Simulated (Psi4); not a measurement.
## Single-point calculation, with input and output: C₇H₈OSi (charge +1) (part 2 of 2)

C₇H₈OSi, charge +1, multiplicity 2; PBE/def2-TZVP, UKS (Psi4 1.11). The geometry is that of the parent species in another charge or spin state. The geometry comes from this level: GFN2-xTB.

Geometry of the input (Å):
```
C  -0.7125  -1.7877  0.0000
C  -1.4632  -0.6930  0.0000
C  -0.9741  0.7465  -0.0000
C  -0.1829  0.9935  1.2625
C  1.0436  0.5131  1.4314
Si 1.6361  -0.5533  -0.0000
C  1.0436  0.5131  -1.4314
C  -0.1829  0.9935  -1.2625
O  0.6325  -1.8693  -0.0000
H  -1.1740  -2.7696  0.0000
H  -2.5336  -0.8300  -0.0000
H  -1.8528  1.3975  -0.0000
H  -0.6883  1.5694  2.0289
H  1.5816  0.7002  2.3484
H  2.9336  -1.1934  -0.0000
H  1.5816  0.7002  -2.3484
H  -0.6883  1.5694  -2.0289
```

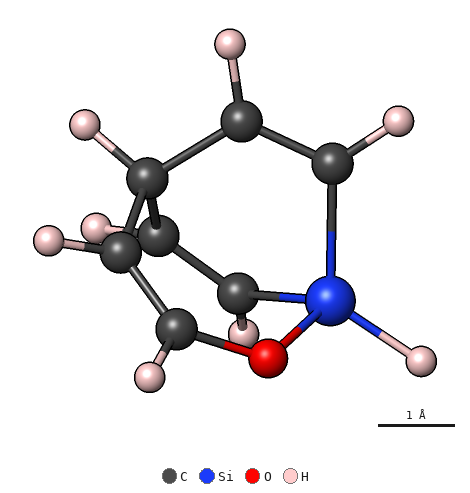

**Figure 1.** The input geometry (ball-and-stick view, seen at a tilt).

Output, continued
```
     205A      2.259248   206A      2.279055   207A      2.326085
     208A      2.366413   209A      2.374258   210A      2.383501
     211A      2.383818   212A      2.406516   213A      2.414949
     214A      2.434280   215A      2.449115   216A      2.477294
     217A      2.486975   218A      2.525056   219A      2.526156
     220A      2.539762   221A      2.550086   222A      2.561299
     223A      2.586809   224A      2.602066   225A      2.614328
     226A      2.627255   227A      2.648555   228A      2.668082
     229A      2.673711   230A      2.674727   231A      2.707944
     232A      2.721806   233A      2.724700   234A      2.773751
     235A      2.783939   236A      2.798606   237A      2.817176
     238A      2.821833   239A      2.851652   240A      2.852665
     241A      2.887621   242A      2.895180   243A      2.912008
     244A      2.912408   245A      2.927480   246A      2.943157
     247A      2.985014   248A      3.018030   249A      3.020154
     250A      3.024495   251A      3.043881   252A      3.047953
     253A      3.094157   254A      3.118461   255A      3.126369
     256A      3.131136   257A      3.134167   258A      3.140209
     259A      3.165911   260A      3.170066   261A      3.208528
     262A      3.219014   263A      3.238975   264A      3.245549
     265A      3.277197   266A      3.290372   267A      3.305580
     268A      3.314499   269A      3.356837   270A      3.366203
     271A      3.427819   272A      3.486931   273A      3.503190
     274A      3.520579   275A      3.523957   276A      3.555949
     277A      3.584823   278A      3.599789   279A      3.662974
     280A      3.678801   281A      3.686661   282A      3.738092
     283A      3.749189   284A      3.819569   285A      3.825895
     286A      3.867713   287A      3.934936   288A      3.975047
     289A      3.988766   290A      4.033087   291A      4.140362
     292A      4.142571   293A      4.145426   294A      4.163398
     295A      4.209430   296A      4.222945   297A      4.246394
     298A      4.340634   299A      4.421240   300A      4.432500
     301A      4.481360   302A      4.516728   303A      4.579357
     304A      4.623615   305A      4.633257   306A      4.659077
     307A      4.705691   308A      4.768138   309A      4.828490
     310A      4.853041   311A      4.922811   312A      5.063556
     313A      5.167666   314A      5.523522   315A      5.791879
     316A      5.845333   317A      6.230017   318A      6.240180
     319A      6.275899   320A      6.351708   321A      6.467966
     322A      6.476004   323A      6.728610   324A      6.838808
     325A     11.710599   326A     21.645291   327A     21.729066
     328A     21.911245   329A     22.245604   330A     22.314869
     331A     22.338213   332A     22.459758   333A     43.422222

    Beta Occupied:

       1A    -65.598967     2A    -18.987986     3A    -10.157519
       4A    -10.109845     5A    -10.098260     6A    -10.083647
       7A    -10.083640     8A    -10.060579     9A    -10.060578
      10A     -5.245736    11A     -3.658254    12A     -3.655080
      13A     -3.653429    14A     -1.169104    15A     -0.963304
      16A     -0.894023    17A     -0.868012    18A     -0.809480
      19A     -0.763195    20A     -0.694685    21A     -0.672008
      22A     -0.657513    23A     -0.645747    24A     -0.607647
      25A     -0.589047    26A     -0.567912    27A     -0.561288
      28A     -0.546395    29A     -0.534193    30A     -0.517827
      31A     -0.490324    32A     -0.463334    33A     -0.455924
      34A     -0.430130    35A     -0.416553

    Beta Virtual:

      36A     -0.388701    37A     -0.251234    38A     -0.218043
      39A     -0.192002    40A     -0.159021    41A     -0.128238
      42A     -0.125275    43A     -0.112516    44A     -0.091006
      45A     -0.086511    46A     -0.084682    47A     -0.079527
      48A     -0.053418    49A     -0.037596    50A     -0.037274
      51A     -0.032007    52A     -0.020981    53A     -0.005286
      54A      0.001992    55A      0.007355    56A      0.027217
      57A      0.028793    58A      0.038626    59A      0.048664
      60A      0.059987    61A      0.064515    62A      0.070481
      63A      0.085985    64A      0.088594    65A      0.093048
      66A      0.107379    67A      0.114784    68A      0.117055
      69A      0.134937    70A      0.142337    71A      0.148476
      72A      0.169013    73A      0.180770    74A      0.198644
      75A      0.198867    76A      0.201316    77A      0.212846
      78A      0.226947    79A      0.234174    80A      0.235734
      81A      0.238471    82A      0.249885    83A      0.256172
      84A      0.258963    85A      0.278262    86A      0.282500
      87A      0.295062    88A      0.305075    89A      0.306063
      90A      0.314585    91A      0.336251    92A      0.357829
      93A      0.359346    94A      0.361495    95A      0.365681
      96A      0.400186    97A      0.414700    98A      0.416536
      99A      0.457141   100A      0.459386   101A      0.484050
     102A      0.493735   103A      0.508902   104A      0.557998
     105A      0.570055   106A      0.571782   107A      0.587356
     108A      0.606840   109A      0.609030   110A      0.625318
     111A      0.655529   112A      0.656464   113A      0.677012
     114A      0.682920   115A      0.683544   116A      0.705162
     117A      0.737765   118A      0.739806   119A      0.760387
     120A      0.782231   121A      0.785525   122A      0.788715
     123A      0.830436   124A      0.841529   125A      0.864443
     126A      0.865271   127A      0.886963   128A      0.894021
     129A      0.903549   130A      0.907320   131A      0.940374
     132A      0.947117   133A      0.956064   134A      0.979633
     135A      0.983913   136A      1.014009   137A      1.024053
     138A      1.051945   139A      1.056852   140A      1.063036
     141A      1.066104   142A      1.076098   143A      1.101797
     144A      1.101984   145A      1.125008   146A      1.153461
     147A      1.176214   148A      1.202545   149A      1.217754
     150A      1.236040   151A      1.237557   152A      1.269924
     153A      1.278560   154A      1.292629   155A      1.300866
     156A      1.311451   157A      1.315081   158A      1.345712
     159A      1.353572   160A      1.386303   161A      1.402646
     162A      1.412437   163A      1.417150   164A      1.426360
     165A      1.482177   166A      1.485723   167A      1.509765
     168A      1.534075   169A      1.543231   170A      1.548859
     171A      1.568019   172A      1.595084   173A      1.628625
     174A      1.629401   175A      1.647505   176A      1.671613
     177A      1.673404   178A      1.678783   179A      1.680812
     180A      1.745333   181A      1.748630   182A      1.778157
     183A      1.796842   184A      1.809051   185A      1.841488
     186A      1.843098   187A      1.890375   188A      1.913644
     189A      1.932940   190A      1.948647   191A      1.967633
     192A      2.006405   193A      2.008193   194A      2.049710
     195A      2.059039   196A      2.069440   197A      2.078182
     198A      2.141432   199A      2.154712   200A      2.175405
     201A      2.177589   202A      2.235483   203A      2.255413
     204A      2.256954   205A      2.262741   206A      2.285168
     207A      2.330682   208A      2.370238   209A      2.377805
     210A      2.388600   211A      2.392395   212A      2.412646
     213A      2.418703   214A      2.438596   215A      2.456354
     216A      2.481036   217A      2.498645   218A      2.528159
     219A      2.532145   220A      2.544110   221A      2.553855
     222A      2.569123   223A      2.594756   224A      2.606661
     225A      2.618036   226A      2.633652   227A      2.656183
     228A      2.674003   229A      2.677627   230A      2.682454
     231A      2.711972   232A      2.728575   233A      2.730140
     234A      2.781854   235A      2.791295   236A      2.802315
     237A      2.824971   238A      2.825867   239A      2.855337
     240A      2.861087   241A      2.891132   242A      2.899639
     243A      2.916957   244A      2.922227   245A      2.936820
     246A      2.948082   247A      2.989584   248A      3.024807
     249A      3.025611   250A      3.034875   251A      3.055086
     252A      3.055480   253A      3.102332   254A      3.123042
     255A      3.136554   256A      3.136868   257A      3.141749
     258A      3.145519   259A      3.171038   260A      3.176610
     261A      3.214966   262A      3.224535   263A      3.243940
     264A      3.250498   265A      3.285915   266A      3.295880
     267A      3.311482   268A      3.319701   269A      3.361124
     270A      3.373106   271A      3.431630   272A      3.496637
     273A      3.506468   274A      3.524459   275A      3.529255
     276A      3.561189   277A      3.591342   278A      3.603477
     279A      3.668041   280A      3.684111   281A      3.691199
     282A      3.744167   283A      3.755834   284A      3.828548
     285A      3.829389   286A      3.871607   287A      3.938083
     288A      3.977683   289A      3.993854   290A      4.044334
     291A      4.144106   292A      4.147261   293A      4.150052
     294A      4.172432   295A      4.212702   296A      4.227796
     297A      4.250666   298A      4.346336   299A      4.427286
     300A      4.439402   301A      4.486421   302A      4.520600
     303A      4.583813   304A      4.626997   305A      4.636772
     306A      4.662174   307A      4.709201   308A      4.771536
     309A      4.836931   310A      4.865526   311A      4.930747
     312A      5.072680   313A      5.176126   314A      5.535785
     315A      5.795829   316A      5.848260   317A      6.236722
     318A      6.252332   319A      6.287253   320A      6.357385
     321A      6.469297   322A      6.490908   323A      6.731819
     324A      6.843195   325A     11.711003   326A     21.647089
     327A     21.731259   328A     21.915420   329A     22.246787
     330A     22.316455   331A     22.340075   332A     22.463267
     333A     43.426786

    Final Occupation by Irrep:
              A
    DOCC [    35 ]
    SOCC [     1 ]
    NA   [    36 ]
    NB   [    35 ]

  @DF-UKS Final Energy:  -635.50537954469837

   => Energetics <=

    Nuclear Repulsion Energy =            520.8927395334641233
    One-Electron Energy =               -1890.9857375221504299
    Two-Electron Energy =                 804.3149550020789320
    DFT Exchange-Correlation Energy =     -69.7273365580908262
    Empirical Dispersion Energy =           0.0000000000000000
    VV10 Nonlocal Energy =                  0.0000000000000000
    Total Energy =                       -635.5053795446983713

  UHF NO Occupations:
  HONO-2 :   34  A 1.9998689
  HONO-1 :   35  A 1.9995257
  HONO-0 :   36  A 1.0000000
  LUNO+0 :   37  A 0.0004743
  LUNO+1 :   38  A 0.0001311
  LUNO+2 :   39  A 0.0001127
  LUNO+3 :   40  A 0.0001050

Computation Completed

Properties will be evaluated at   0.000000,   0.000000,   0.000000 [a0]

Properties computed using the SCF density matrix

 Multipole Moments:

 ------------------------------------------------------------------------------------
     Multipole            Electronic (a.u.)      Nuclear  (a.u.)        Total (a.u.)
 ------------------------------------------------------------------------------------

 L = 1.  Multiply by 2.5417464519 to convert [e a0] to [Debye]
 Dipole X            :          2.0389623           -2.8459419           -0.8069797
 Dipole Y            :         -2.4104732            2.6487143            0.2382411
 Dipole Z            :         -0.0000000            0.0000000           -0.0000000
 Magnitude           :                                                    0.8414125

 ------------------------------------------------------------------------------------

	total time  =        495 seconds =       8.25 minutes

    Psi4 run time: 0:08:15.19
```

Summary

| quantity | value |
| --- | --- |
| outcome | converged |
| total energy | −635.505380 hartree |
| basis functions | 333 |
| ⟨S²⟩ | 0.752 |
| wall time | 8.3 min |
| peak memory | 2.6 GiB |

Hardware used: one thread of Intel Xeon Platinum 8259CL (Skylake/Cascade Lake). The host was shared with other jobs.
